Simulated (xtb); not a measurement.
# [C2H5B5]2− ([closo-2-(CCH)B5H4]2-) at GFN0-xTB

What is the vertical singlet–triplet gap of [C2H5B5]2− ([closo-2-(CCH)B5H4]2-) at GFN0-xTB? 

The calculation is run with xtb 6.7.1.

5 further runs of the same task are left out: 5 set aside as unsound or not needed.

### Step 1. Starting point

[C2H5B5]2−: 12 atoms, total charge -2, spin state singlet. Geometry: relaxed at GFN2-xTB.

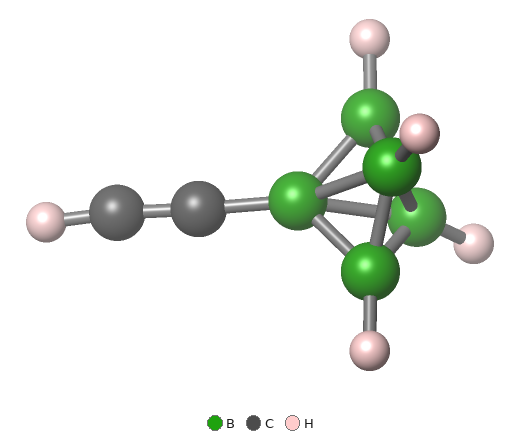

Viewed from a chosen angle; boron green, carbon dark grey, hydrogen pink.

### Step 2. Energy and forces at GFN0-xTB

File input.inp:

```
$chrg -2
$spin 0
$end
```

File coord:

```
$coord angs
     0.0413000     0.2162400     0.2563400  B
     0.5583300    -1.3031900    -0.6794900  B
     0.6459300     0.2114900    -1.2880100  B
    -0.8549600    -1.1709400     0.1335200  B
    -0.9040600    -0.3070600    -1.2551800  B
     0.2437900     1.1638700     1.3974000  C
     0.4421800     1.9587500     2.3112200  C
     0.5543400     2.5979900     3.1630000  H
     1.3409300    -2.3010100    -0.8205500  H
     1.4219400     0.9330200    -2.0106600  H
    -1.6280700    -1.8775300     0.8737600  H
    -1.8616500    -0.1216300    -2.0813400  H
$end
```

Command:

```
xtb coord -I input.inp --grad --gfn 0 > out.txt 2> xtb.err
```

Standard output (excerpt; [...] marks lines left out):

```text
* xtb version 6.7.1
[...]
          :  # basis functions                  38          :
[...]
          :  # electrons                        30          :
[...]
 Zeroth order Hamiltonian       ...        0 min,  0.000 sec ( 11.696%)
[...]
         ::                     SUMMARY                     ::
         :::::::::::::::::::::::::::::::::::::::::::::::::::::
         :: total energy             -15.821314757767 Eh    ::
         :: gradient norm              0.064507981863 Eh/a0 ::
         :: HOMO-LUMO gap              2.520396270537 eV    ::
         ::.................................................::
         :: H0 energy                -13.959544418172 Eh    ::
         :: repulsion energy           0.255905528121 Eh    ::
         :: electrostat energy        -2.100873158602 Eh    ::
         :: -> Gsolv                   0.000000000000 Eh    ::
         ::    -> Gsasa                0.000000000000 Eh    ::
         ::    -> Gshift               0.000000000000 Eh    ::
         :: dispersion energy         -0.004408417440 Eh    ::
         :: short-range corr.         -0.012394291674 Eh    ::
         :: add. restraining           0.000000000000 Eh    ::
         :: total charge              -2.000000000000 e     ::
         :::::::::::::::::::::::::::::::::::::::::::::::::::::
[...]
        15        2.0000           -0.3471343              -9.4460 (HOMO)
        16                         -0.2545115              -6.9256 (LUMO)
[...]
     #   Z          covCN         q      C6AA      α(0)
     1   5 B        4.482    -0.104    36.447     9.629
     2   5 B        4.447    -0.190    39.147     9.979
     3   5 B        3.760    -0.131    37.429     9.767
     4   5 B        3.760    -0.132    37.444     9.769
     5   5 B        4.444    -0.190    39.145     9.979
     6   6 C        1.886    -0.129    35.313     9.587
     7   6 C        1.907    -0.585    53.270    11.774
     8   1 H        0.926    -0.006     3.167     2.783
     9   1 H        0.864    -0.129     6.724     4.061
    10   1 H        0.856    -0.137     7.130     4.184
    11   1 H        0.856    -0.138     7.162     4.193
    12   1 H        0.861    -0.129     6.757     4.072
[...]
     #   Z sym  total        # sym  WBO       # sym  WBO       # sym  WBO
 ---------------------------------------------------------------------------
     1   5 B    3.608 --     6 C    0.983     4 B    0.882     3 B    0.876
                             5 B    0.395     2 B    0.395
     2   5 B    3.557 --     3 B    0.948     4 B    0.945     9 H    0.830
                             5 B    0.396     1 B    0.395
     3   5 B    3.811 --     5 B    0.949     2 B    0.948     1 B    0.876
                            10 H    0.852
     4   5 B    3.811 --     2 B    0.945     5 B    0.945     1 B    0.882
                            11 H    0.852
     5   5 B    3.557 --     3 B    0.949     4 B    0.945    12 H    0.829
                             2 B    0.396     1 B    0.395
     6   6 C    3.805 --     7 C    2.752     1 B    0.983
     7   6 C    3.949 --     6 C    2.752     8 H    0.961
     8   1 H    0.984 --     7 C    0.961
[...]
          | TOTAL ENERGY              -15.821314757767 Eh   |
          | GRADIENT NORM               0.064507981863 Eh/α |
          | HOMO-LUMO GAP               2.520396270537 eV   |
           -------------------------------------------------
[...]
```

Standard error:

```text
normal termination of xtb
```

Run time: 0.029 s. Hardware: 1 thread of Intel Xeon Platinum 8488C (Sapphire Rapids), shared host.

### Step 3. The triplet

File struc.tmol:

```
$coord
      0.078045688947      0.408634377189      0.484412394787  b
      1.055090787162     -2.462672188351     -1.284050004422  b
      1.220630795680      0.399658178097     -2.433986145779  b
     -1.615640247510     -2.212755908369      0.252316232160  b
     -1.708425800229     -0.580259303828     -2.371946437108  b
      0.460696331923      2.199395544668      2.640703286552  c
      0.835599097787      3.701501046611      4.367572813758  c
      1.047550779925      4.909489574517      5.977203732191  h
      2.533990452294     -4.348278710025     -1.550614771562  h
      2.687077165650      1.763152268798     -3.799596729740  h
     -3.076606411719     -3.548017490769      1.651167098653  h
     -3.518008639910     -0.229847388538     -3.933162572229  h
$end
```

Command:

```
xtb -c -2 -u 2 --grad --gfn 0 --json -- struc.tmol > run.log
```

Standard output (excerpt; [...] marks lines left out):

```text
* xtb version 6.7.1
[...]
          :  # basis functions                  38          :
[...]
          :  # electrons                        30          :
[...]
 Zeroth order Hamiltonian       ...        0 min,  0.000 sec ( 11.718%)
[...]
         ::                     SUMMARY                     ::
         :::::::::::::::::::::::::::::::::::::::::::::::::::::
         :: total energy             -15.729584254760 Eh    ::
         :: gradient norm              0.182036766429 Eh/a0 ::
         :: HOMO-LUMO gap              1.008279099886 eV    ::
         ::.................................................::
         :: H0 energy                -13.867813915157 Eh    ::
         :: repulsion energy           0.255905528114 Eh    ::
         :: electrostat energy        -2.100873158603 Eh    ::
         :: -> Gsolv                   0.000000000000 Eh    ::
         ::    -> Gsasa                0.000000000000 Eh    ::
         ::    -> Gshift               0.000000000000 Eh    ::
         :: dispersion energy         -0.004408417440 Eh    ::
         :: short-range corr.         -0.012394291674 Eh    ::
         :: add. restraining           0.000000000000 Eh    ::
         :: total charge              -2.000000000000 e     ::
         :::::::::::::::::::::::::::::::::::::::::::::::::::::
[...]
        16        1.0000           -0.2545115              -6.9256 (HOMO)
        17                         -0.2174579              -5.9173 (LUMO)
[...]
          | TOTAL ENERGY              -15.729584254760 Eh   |
          | GRADIENT NORM               0.182036766429 Eh/α |
          | HOMO-LUMO GAP               1.008279099886 eV   |
           -------------------------------------------------
[...]
```

Standard error:

```text
normal termination of xtb
```

It took 0.025 s on 1 thread of Intel Xeon Platinum 8488C (Sapphire Rapids), shared host.

### Step 4. Outcome

Level: GFN0-xTB.

```
                                        quantity          value
                           singlet: total energy   -15.82131 Eh
                            singlet: HOMO energy       -9.45 eV
                            singlet: LUMO energy       -6.93 eV
                          singlet: HOMO–LUMO gap        2.52 eV
                      singlet: dispersion energy  -11.57 kJ/mol
               singlet: largest force on an atom     1.471 eV/Å
         singlet: mean polarisability (D4 model)     89.8 bohr³
                           triplet: total energy   -15.72958 Eh
            triplet: HOMO energy (partly filled)       -6.93 eV
                            triplet: LUMO energy       -5.92 eV
                      triplet: dispersion energy  -11.57 kJ/mol
               triplet: largest force on an atom     6.304 eV/Å
         triplet: mean polarisability (D4 model)     89.8 bohr³
vertical energy of the triplet above the singlet       2.496 eV
```

**Reading.** The method runs without spin polarisation, so open shells lack the exchange term that lowers high spin: such gaps come out too high and can have the wrong sign. The largest force (singlet) is 1.47 eV/Å: the shape isn't a stationary point for this species at this level. At this shape the triplet lies 2.50 eV (241 kJ/mol) above the singlet.
